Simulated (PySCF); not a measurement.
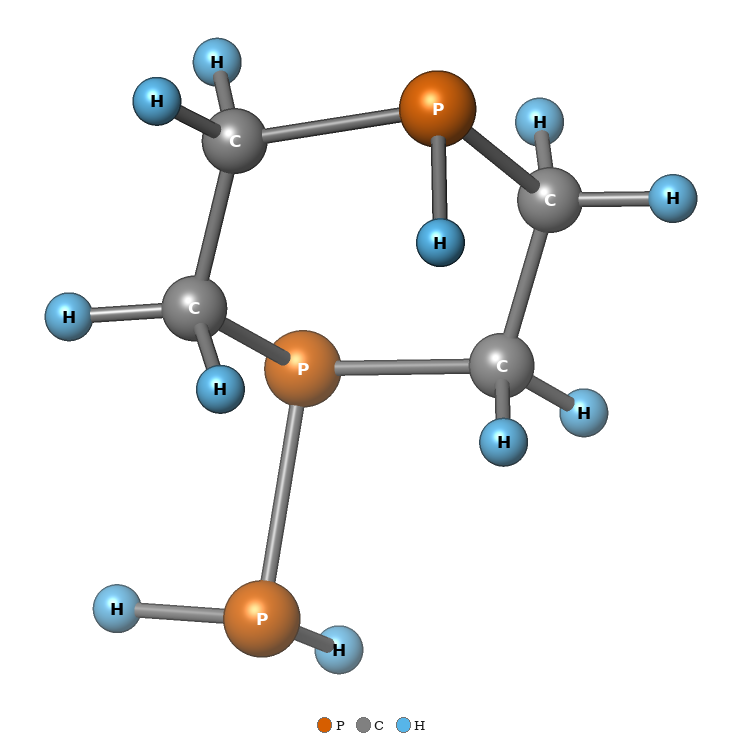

Orthographic view. Distant atoms are faded towards the background colour. The computed structure is the end point of a GFN2-xTB optimisation. No frequency run is at hand to confirm it as a minimum.

### Give the standard InChI.

InChI=1S/C4H11P3/c5-7-3-1-6-2-4-7/h6H,1-5H2/t6-,7+

The TDDFT CAM-B3LYP/def2-SVPD run behind this (18 atoms in its input) took 49 s of wall time on one thread of Arm Neoverse V2, with a peak memory of 1.1 GiB. The host was shared, so the time is rough.
